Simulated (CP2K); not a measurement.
# The F K edge of difluoromethane in the gas phase

Difluoromethane (CH₂F₂) as a free molecule: its F 1s excitations, computed by linear-response time-dependent DFT in CP2K (PBE with 45 % exact exchange, aug-cc-pVTZ basis) at a relaxed geometry; the core level is corrected by the GW2X method. Each line is drawn as a Gaussian of 0.4 eV full width. The dashed line marks the ionisation threshold.

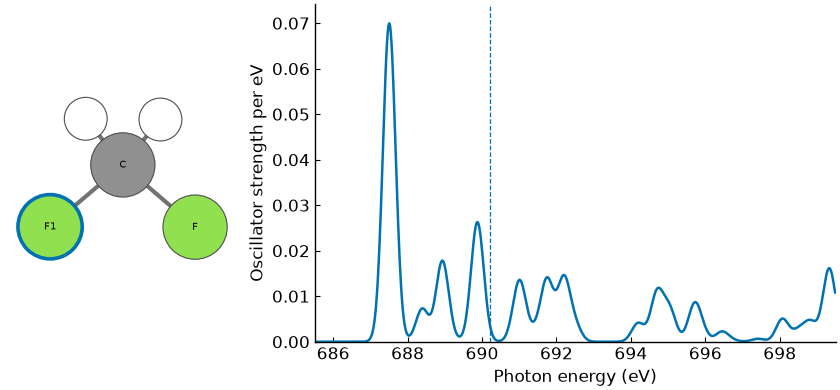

The first maximum lies at 687.5 eV, 2.7 eV below the threshold at 690.2 eV. F1 stands for two atoms with the same bonds; the curves are for one atom. Vibrations and relativity are left out; lines and thresholds can be off by up to about 3 eV. Past the threshold the finite basis replaces the continuum by separate lines, which shouldn't be read one by one.

Measured cost: 21 s on 2 threads of Arm Neoverse V1, shared host (CP2K, core-level spectrum, PBEh(45%), all-electron, CH2F2, 5 atoms, basis aug-cc-pVTZ).
